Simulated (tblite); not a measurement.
# Geometry relaxation, with input and output: C5H15BO2Si (part 1 of 4)

- system: C5H15BO2Si
- method: GFN2-xTB geometry optimisation, gas phase (tblite 0.8.0)

It belongs to a series of runs on one base structure; here: H on C replaced by B(OH)2.

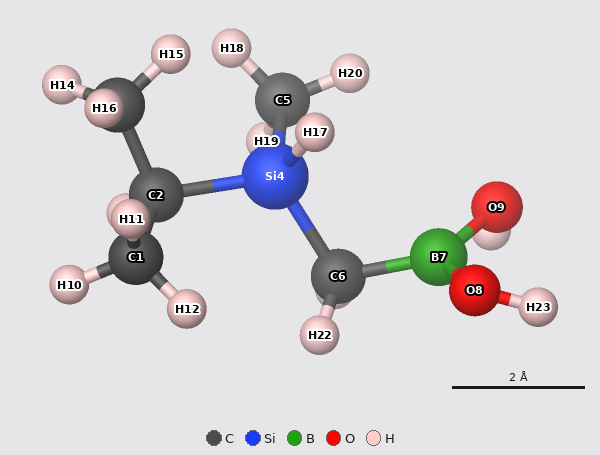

*The starting structure (ball-and-stick view, seen at a tilt; atoms are numbered from 1 in the order of the input).*

Summary:

| quantity | value |
| --- | --- |
| outcome | converged |
| total energy | −803.4206 eV |
| hardware | 1 CPU thread, shared host |
| wall time | 2.6 s |
| peak memory | 0.18 GiB |

Input file:
```
{"job": {"kind": "relax", "xc": "GFN2-xTB", "basis": "xTB"}, "charge": 0, "multiplicity": 1}
C      2.008600     1.474800    -0.783300
C      1.664900     0.067000    -0.418200
C      2.572700    -0.288800     0.781500
Si    -0.072600    -0.181900     0.159400
C     -0.261900    -2.037100     0.470500
C     -1.367900     0.270800    -1.078300
B     -2.702100     0.566500    -0.264500
O     -3.070700     1.953400     0.038000
O     -3.586400    -0.501600     0.200000
H      2.859400     1.424300    -1.488700
H      2.383800     1.990800     0.131000
H      1.146900     2.048400    -1.176200
H      1.859700    -0.660300    -1.211700
H      3.318400    -1.048900     0.531900
H      1.921400    -0.704000     1.594100
H      2.976800     0.652100     1.188300
H     -0.288400     0.554800     1.427200
H      0.645900    -2.424300     0.972800
H     -0.313600    -2.510100    -0.536600
H     -1.176100    -2.193000     1.063500
H     -1.573300    -0.574700    -1.766300
H     -1.145500     1.193300    -1.638800
H     -4.058000     2.085900     0.037600
H     -3.753700    -1.137700    -0.558800
```

The first line tells a small driver script what to run in tblite; the rest is the geometry in Å.

Command:
```bash
OMP_NUM_THREADS=1 python <driver script> task.json out
```

Log:
```
step      E/eV     max force
  0    -801.83942    2.782
  1    -802.32086    1.765
  2    -802.55831    1.213
  3    -802.63632    0.886
  4    -802.79378    1.165
  5    -802.86407    0.926
  6    -802.97196    0.786
  7    -803.02817    0.686
  8    -803.07939    0.616
  9    -803.11131    0.565
 10    -803.12886    0.450
 11    -803.14456    0.281
 12    -803.15274    0.183
 13    -803.15781    0.163
 14    -803.16180    0.158
 15    -803.16642    0.198
 16    -803.17060    0.192
 17    -803.17455    0.166
 18    -803.17820    0.120
 19    -803.18238    0.201
 20    -803.18769    0.231
 21    -803.19479    0.219
 22    -803.20374    0.250
 23    -803.21340    0.222
 24    -803.22159    0.180
 25    -803.22777    0.179
 26    -803.23401    0.192
 27    -803.24132    0.192
 28    -803.24849    0.166
 29    -803.25359    0.165
 30    -803.25709    0.168
 31    -803.25983    0.180
 32    -803.26291    0.146
 33    -803.26778    0.138
 34    -803.27190    0.197
 35    -803.27747    0.241
 36    -803.28314    0.202
 37    -803.28876    0.147
 38    -803.29308    0.144
 39    -803.29720    0.187
 40    -803.30201    0.242
 41    -803.30668    0.249
 42    -803.31148    0.271
 43    -803.31614    0.138
 44    -803.32041    0.161
 45    -803.32391    0.170
 46    -803.32780    0.127
 47    -803.32988    0.120
 48    -803.33202    0.130
 49    -803.33544    0.165
 50    -803.33998    0.192
 51    -803.34614    0.155
 52    -803.34968    0.157
 53    -803.35378    0.161
 54    -803.35710    0.169
 55    -803.36105    0.170
 56    -803.36501    0.135
 57    -803.36954    0.149
 58    -803.37302    0.136
 59    -803.37753    0.150
 60    -803.38054    0.142
 61    -803.38288    0.123
 62    -803.38465    0.116
 63    -803.38656    0.105
 64    -803.38859    0.104
 65    -803.39040    0.091
 66    -803.39155    0.063
 67    -803.39234    0.062
 68    -803.39315    0.059
 69    -803.39408    0.084
 70    -803.39492    0.075
 71    -803.39561    0.045
 72    -803.39632    0.058
 73    -803.39707    0.054
 74    -803.39770    0.051
 75    -803.39811    0.045
 76    -803.39837    0.043
 77    -803.39865    0.050
 78    -803.39905    0.060
 79    -803.39945    0.043
 80    -803.39974    0.032
 81    -803.40002    0.037
 82    -803.40028    0.038
 83    -803.40055    0.035
 84    -803.40079    0.034
 85    -803.40099    0.032
 86    -803.40116    0.027
 87    -803.40130    0.025
 88    -803.40141    0.022
 89    -803.40151    0.025
 90    -803.40163    0.027
 91    -803.40177    0.031
 92    -803.40194    0.032
 93    -803.40212    0.028
 94    -803.40230    0.027
 95    -803.40250    0.036
 96    -803.40270    0.030
 97    -803.40288    0.035
 98    -803.40304    0.034
 99    -803.40321    0.029
100    -803.40342    0.033
101    -803.40370    0.044
102    -803.40407    0.045
103    -803.40445    0.058
104    -803.40480    0.055
105    -803.40515    0.055
106    -803.40556    0.061
107    -803.40597    0.055
108    -803.40633    0.041
109    -803.40664    0.035
110    -803.40699    0.040
111    -803.40738    0.043
112    -803.40778    0.047
113    -803.40821    0.044
114    -803.40872    0.058
115    -803.40932    0.066
116    -803.40993    0.060
117    -803.41048    0.060
118    -803.41093    0.045
119    -803.41133    0.038
120    -803.41161    0.043
121    -803.41196    0.047
122    -803.41226    0.042
123    -803.41263    0.041
124    -803.41321    0.056
125    -803.41389    0.065
126    -803.41455    0.061
127    -803.41517    0.063
128    -803.41574    0.048
129    -803.41634    0.064
130    -803.41688    0.066
131    -803.41736    0.042
132    -803.41769    0.033
133    -803.41794    0.030
134    -803.41822    0.045
135    -803.41851    0.043
136    -803.41876    0.026
137    -803.41893    0.025
138    -803.41906    0.023
139    -803.41920    0.026
140    -803.41936    0.028
141    -803.41952    0.029
142    -803.41963    0.019
143    -803.41971    0.020
144    -803.41978    0.020
145    -803.41988    0.023
146    -803.42002    0.030
147    -803.42013    0.027
148    -803.42020    0.020
149    -803.42026    0.018
150    -803.42033    0.014
151    -803.42039    0.013
152    -803.42045    0.012
153    -803.42049    0.014
154    -803.42053    0.013
155    -803.42056    0.013
156    -803.42059    0.010
157    -803.42063    0.010
```

Trajectory as extended XYZ (Å, eV, eV/Å), 34 of the 158 frames kept, from step=0 to step=157:
```
24
Properties=species:S:1:pos:R:3:forces:R:3 step=0 energy=-801.83942
C     2.0086    1.4748   -0.7833    0.6100   1.0480  -0.4900
C     1.6649    0.0670   -0.4182    0.9370  -0.6000   0.7270
C     2.5727   -0.2888    0.7815   -0.8510  -0.5020   0.8230
Si   -0.0726   -0.1819    0.1594   -0.6200  -0.0460   1.2850
C    -0.2619   -2.0371    0.4705    0.3030  -0.2050  -0.2910
C    -1.3679    0.2708   -1.0783   -1.7880   0.6000  -0.8130
B    -2.7021    0.5665   -0.2645   -1.7420   0.9180   0.9430
O    -3.0707    1.9534    0.0380   -0.7740  -2.5150  -0.9020
O    -3.5864   -0.5016    0.2000    0.6800   0.8590  -2.5040
H     2.8594    1.4243   -1.4887   -0.5380   0.5700   0.1040
H     2.3838    1.9908    0.1310   -0.5260   0.0040  -0.8790
H     1.1469    2.0484   -1.1762    0.7060  -0.3040  -0.0610
H     1.8597   -0.6603   -1.2117    0.1760   0.3510  -0.1910
H     3.3184   -1.0489    0.5319    0.0370   0.5060   0.1820
H     1.9214   -0.7040    1.5941    0.8710   0.1470  -0.4700
H     2.9768    0.6521    1.1883    0.3270  -0.9300  -0.1060
H    -0.2884    0.5548    1.4272    0.0760   0.0070  -0.1080
H     0.6459   -2.4243    0.9728   -0.8800  -0.0230  -0.1600
H    -0.3136   -2.5101   -0.5366   -0.2190  -0.0520   0.9430
H    -1.1761   -2.1930    1.0635    0.6090  -0.3900  -0.4170
H    -1.5733   -0.5747   -1.7663    0.3550   0.6390   0.2140
H    -1.1455    1.1933   -1.6388    0.1260  -0.6430   0.0540
H    -4.0580    2.0859    0.0376    1.5990  -0.3640   0.4540
H    -3.7537   -1.1377   -0.5588    0.5260   0.9280   1.6630
24
Properties=species:S:1:pos:R:3:forces:R:3 step=5 energy=-802.86407
C     2.0328    1.4784   -0.8030    0.0930   0.5180  -0.1190
C     1.6717    0.0646   -0.3763    0.2400   0.0590   0.0660
C     2.5606   -0.3238    0.8133   -0.0520  -0.0880   0.2090
Si   -0.1357   -0.1526    0.1856    0.3640  -0.0660   0.4020
C    -0.2594   -2.0242    0.4618   -0.1100  -0.3170   0.0190
C    -1.4580    0.3079   -1.0715    0.6070  -0.2060  -0.5330
B    -2.7777    0.5735   -0.3231   -0.6140   0.6600   0.2140
O    -3.0809    1.8593   -0.0420    0.0320   0.3860  -0.2040
O    -3.6505   -0.3822    0.0904   -0.5140  -0.2560  -0.4090
H     2.8485    1.5078   -1.5297   -0.0610  -0.0800   0.1190
H     2.3454    2.0472    0.0705    0.0010   0.1030  -0.0570
H     1.1954    2.0255   -1.2217   -0.1570  -0.0870  -0.2300
H     1.8862   -0.6039   -1.2148   -0.0740  -0.0320   0.0590
H     3.3491   -1.0164    0.5549    0.0530  -0.2350  -0.1340
H     1.9715   -0.7458    1.6289    0.2060  -0.0870  -0.1080
H     3.0436    0.5604    1.2065    0.0980   0.1090   0.1630
H    -0.2884    0.5797    1.4598   -0.0460  -0.0110  -0.0690
H     0.5882   -2.4524    0.9848    0.0480   0.0950   0.0090
H    -0.3464   -2.5536   -0.4826    0.0220  -0.0170  -0.0750
H    -1.1391   -2.2675    1.0358   -0.2610  -0.0830   0.1640
H    -1.5563   -0.5159   -1.7642   -0.0130  -0.2680  -0.2250
H    -1.1338    1.1576   -1.6559   -0.0260   0.2430  -0.0160
H    -3.9992    2.0492    0.1405   -0.0160  -0.1180   0.4200
H    -3.6794   -1.1531   -0.4737    0.1810  -0.2210   0.3360
24
Properties=species:S:1:pos:R:3:forces:R:3 step=10 energy=-803.12886
C     2.0362    1.5271   -0.8195   -0.0520  -0.1740   0.0900
C     1.7105    0.1010   -0.3381   -0.2920  -0.0610   0.0140
C     2.6066   -0.3395    0.8390    0.0450   0.0750  -0.1320
Si   -0.1227   -0.1665    0.2188   -0.2030   0.0730  -0.2680
C    -0.2962   -2.0635    0.4783    0.0060   0.1380   0.0150
C    -1.4527    0.3002   -1.0998    0.1420  -0.0440   0.0460
B    -2.8453    0.6245   -0.4046    0.1790  -0.0730  -0.2120
O    -3.1208    1.9149   -0.1185   -0.2120  -0.0760   0.1740
O    -3.7832   -0.3154   -0.0716    0.1920  -0.3270  -0.1940
H     2.8560    1.5400   -1.5387    0.0440  -0.0950   0.1250
H     2.3248    2.1390    0.0318   -0.1040   0.1060  -0.0590
H     1.1796    1.9925   -1.3080    0.0380  -0.0850   0.0930
H     1.8868   -0.5698   -1.1876    0.0340   0.0110   0.1070
H     3.3702   -1.0501    0.5365    0.0560   0.0100  -0.1150
H     2.0367   -0.8059    1.6423    0.0290   0.0410  -0.1030
H     3.1064    0.5225    1.2663    0.0710   0.0650   0.0550
H    -0.3043    0.5971    1.4788   -0.0330  -0.1440  -0.1370
H     0.5694   -2.4578    0.9997   -0.0280  -0.0500   0.0280
H    -0.3604   -2.5855   -0.4751    0.0030   0.0490   0.0400
H    -1.1767   -2.3318    1.0555    0.0070   0.0700  -0.0070
H    -1.5419   -0.5293   -1.8127    0.0310   0.1980   0.1520
H    -1.1302    1.1777   -1.6672   -0.0060  -0.1920   0.1450
H    -3.9713    2.0174    0.3172    0.1030   0.0750  -0.0360
H    -3.5896   -1.2191   -0.3481   -0.0500   0.4080   0.1830
24
Properties=species:S:1:pos:R:3:forces:R:3 step=14 energy=-803.16180
C     2.0292    1.5179   -0.8111   -0.0260   0.0080   0.0060
C     1.6945    0.0993   -0.3308    0.0930   0.0010   0.0100
C     2.6156   -0.3315    0.8289   -0.0040  -0.0120   0.0140
Si   -0.1339   -0.1682    0.2035    0.0810  -0.0560   0.0750
C    -0.2991   -2.0560    0.4819    0.0030  -0.0110  -0.0010
C    -1.4430    0.2976   -1.0964   -0.1170   0.0780  -0.0230
B    -2.8386    0.6268   -0.4238   -0.0420   0.0030   0.0470
O    -3.1303    1.9087   -0.1117    0.0600   0.0330   0.0200
O    -3.7757   -0.3111   -0.1007   -0.0200  -0.0440   0.0110
H     2.8606    1.5218   -1.5164    0.0140  -0.0750   0.0720
H     2.3084    2.1556    0.0245   -0.1000  -0.0060   0.0360
H     1.1779    1.9790   -1.3055   -0.0220  -0.0320  -0.0460
H     1.8871   -0.5713   -1.1738   -0.0250  -0.0200  -0.0050
H     3.3743   -1.0473    0.5156    0.0120   0.1300  -0.0830
H     2.0474   -0.8039    1.6261    0.0150  -0.0270   0.0240
H     3.1153    0.5279    1.2721    0.0100  -0.0340  -0.0900
H    -0.3127    0.5784    1.4604   -0.0710  -0.0140   0.0370
H     0.5636   -2.4591    1.0032   -0.0380   0.0160   0.0330
H    -0.3600   -2.5785   -0.4704   -0.0260   0.0020   0.0110
H    -1.1811   -2.3223    1.0574    0.0000   0.0600  -0.0100
H    -1.5368   -0.5200   -1.8080    0.0070  -0.0410  -0.0520
H    -1.1235    1.1687   -1.6554    0.1210   0.0890  -0.0480
H    -3.9721    2.0243    0.3323    0.0210  -0.0360  -0.0350
H    -3.5790   -1.2170   -0.3273    0.0510  -0.0130  -0.0040
24
Properties=species:S:1:pos:R:3:forces:R:3 step=19 energy=-803.18238
C     2.0147    1.5114   -0.8020   -0.0080  -0.0080  -0.0190
C     1.6910    0.0953   -0.3221   -0.1150  -0.0120  -0.0030
C     2.6247   -0.3295    0.8225    0.0220   0.0060  -0.0410
Si   -0.1362   -0.1728    0.2029   -0.0800   0.0650   0.0850
C    -0.3036   -2.0539    0.4855   -0.0420   0.0090   0.0090
C    -1.4454    0.3137   -1.1054    0.1900  -0.0650   0.0100
B    -2.8411    0.6309   -0.4303    0.0470   0.0410  -0.0060
O    -3.1207    1.9105   -0.0993   -0.0150  -0.0170  -0.0080
O    -3.7766   -0.3159   -0.1190    0.0790   0.0280   0.0370
H     2.8736    1.4883   -1.4713    0.0120   0.1190   0.0250
H     2.2515    2.1682    0.0333   -0.0650  -0.0540   0.0020
H     1.1712    1.9508   -1.3298    0.0580  -0.0350  -0.0940
H     1.8794   -0.5775   -1.1655   -0.0330   0.0170  -0.0180
H     3.3932   -1.0081    0.4660    0.0480  -0.0870   0.0270
H     2.0720   -0.8175    1.6227    0.1340  -0.0300  -0.0280
H     3.1304    0.5301    1.2513   -0.0400   0.0690   0.0410
H    -0.3492    0.5587    1.4656   -0.0200  -0.0090   0.0090
H     0.5475   -2.4593    1.0223   -0.0190  -0.0040  -0.0070
H    -0.3701   -2.5780   -0.4644    0.0020  -0.0470   0.0210
H    -1.1926   -2.2939    1.0582   -0.0550  -0.0190   0.0140
H    -1.5301   -0.5091   -1.8165   -0.0050   0.0590  -0.0340
H    -1.0827    1.1803   -1.6549   -0.0900  -0.0270   0.0230
H    -3.9663    2.0187    0.3374   -0.0190   0.0090   0.0060
H    -3.5462   -1.2216   -0.3129    0.0130  -0.0060  -0.0480
24
Properties=species:S:1:pos:R:3:forces:R:3 step=24 energy=-803.22159
C     1.9788    1.4943   -0.7977    0.0080  -0.0160   0.0050
C     1.6598    0.0817   -0.3081    0.1500  -0.0050  -0.0070
C     2.6619   -0.3250    0.7897    0.0130  -0.0080  -0.0090
Si   -0.1614   -0.1707    0.2423    0.1310  -0.0690  -0.1030
C    -0.3401   -2.0531    0.5022   -0.0420   0.0010   0.0530
C    -1.4061    0.3297   -1.1151   -0.1540   0.0750   0.0100
B    -2.8060    0.6442   -0.4403   -0.0050  -0.0200   0.0150
O    -3.1067    1.9112   -0.0843    0.0020   0.0680  -0.0570
O    -3.7245   -0.3187   -0.1302    0.0300  -0.0430   0.0500
H     2.9073    1.4955   -1.3702   -0.0050   0.0620   0.0810
H     2.0974    2.1603    0.0553   -0.0860   0.0710  -0.1090
H     1.1886    1.8806   -1.4390    0.0480  -0.0080   0.0420
H     1.8317   -0.5818   -1.1628   -0.1060  -0.0600   0.0080
H     3.4499   -0.9622    0.3889   -0.0040   0.0970   0.0100
H     2.1919   -0.8673    1.6072   -0.0510  -0.0100  -0.0690
H     3.1291    0.5596    1.2205   -0.0250  -0.0690  -0.0160
H    -0.4355    0.5338    1.5092    0.0610   0.0040  -0.0320
H     0.4996   -2.4589    1.0577   -0.0640  -0.0010   0.0350
H    -0.3926   -2.6008   -0.4370   -0.0360   0.0690   0.0510
H    -1.2447   -2.2569    1.0653   -0.0150  -0.1460   0.0080
H    -1.5115   -0.4632   -1.8558    0.0950  -0.0470   0.0660
H    -1.0430    1.2022   -1.6485    0.0120   0.0700   0.0370
H    -3.9598    2.0066    0.3433    0.0410  -0.0330  -0.0070
H    -3.4761   -1.2215   -0.3180    0.0010   0.0170  -0.0640
```

Hardware: one thread of Arm Neoverse N1. The machine was shared with other jobs.
